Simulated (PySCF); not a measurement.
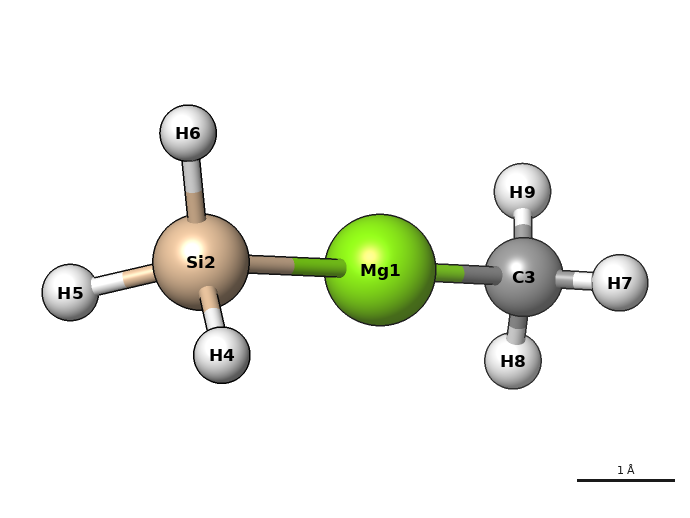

Numbered structure. Computed geometry: PBE0-D4/def2-TZVP optimisation. No frequency run is at hand to confirm it as a minimum.

List the bonds and their lengths.

```json
{"bond": "Mg1–Si2", "length (Å)": "2.584"}
{"bond": "Mg1–C3", "length (Å)": "2.083"}
{"bond": "Si2–H4", "length (Å)": "1.496"}
{"bond": "Si2–H5", "length (Å)": "1.496"}
{"bond": "Si2–H6", "length (Å)": "1.496"}
{"bond": "C3–H7", "length (Å)": "1.095"}
{"bond": "C3–H8", "length (Å)": "1.095"}
{"bond": "C3–H9", "length (Å)": "1.095"}
```

Cost: a run of the PBE0-D4/def2-TZVP relaxation behind this (9 atoms in its input) took 34 s (wall time) on 4 threads of Arm Neoverse V1. The host was shared with other jobs.
